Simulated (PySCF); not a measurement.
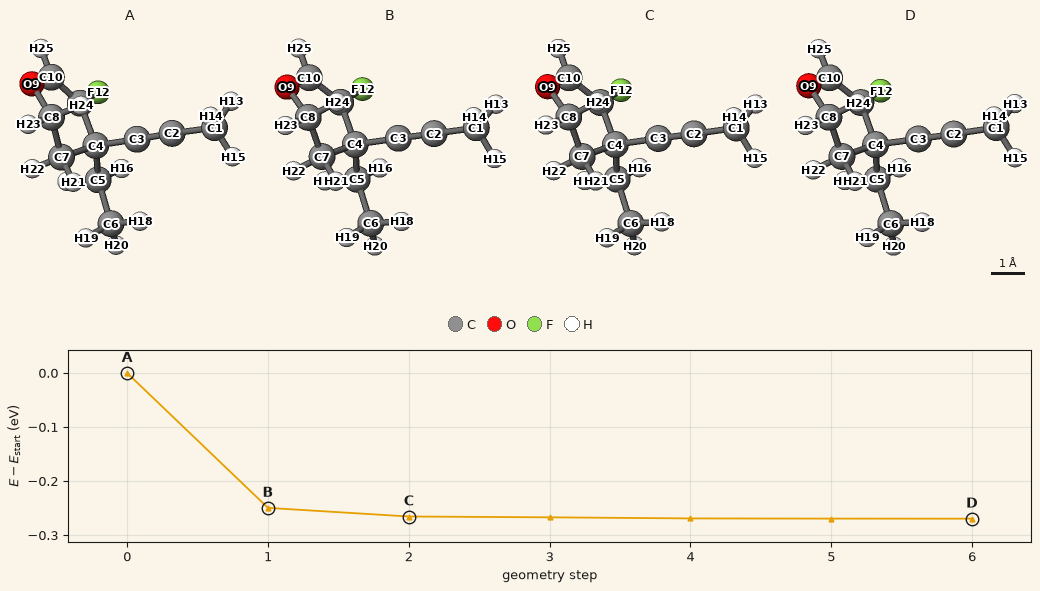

Frames of a relaxation of C$_{10}$H$_{13}$FO, marked on the history of the run. Style: ball-and-stick. Shown from a free direction.

The start comes from GFN2-xTB. Its atoms were then displaced at random by about 0.01 Å.

Theory: PySCF 2.14.0, density-fitted response routines, PBE0-D3(BJ)/def2-SVP geometry optimisation, gas phase. 

Q: What happens along the run?

A: The O atom moves most after the best rigid fit: 0.14 Å. Largest moves by element: O 0.14 Å, H 0.13 Å, F 0.12 Å, C 0.09 Å. Near-neighbour distances that change, for instance: C–C 1.417 → 1.471 Å, C–H 1.066 → 1.102 Å, C–H 1.130 → 1.101 Å, C–C 1.533 → 1.507 Å. Among the angles between lasting bonds that change: H–C–H 112.2° → 107.8°, C–C–H 106.6° → 111.0°, H–C–H 110.5° → 107.7°. The energy falls by 0.269 eV in 6 geometry steps. From step 0 to 1: O and F atoms move most (0.21 Å), energy −0.249 eV. From step 1 to 2: the F atom moves most (0.07 Å), energy −0.016 eV. From step 2 to 6: the O atom moves most (0.05 Å), energy −0.004 eV.

The PBE0-D3(BJ)/def2-SVP geometry optimisation behind this (25 atoms in its input) took 4.9 min of wall time on 2 threads of Intel Xeon at 2.7 GHz, with a peak memory of 1.6 GiB. The host was shared with other jobs.
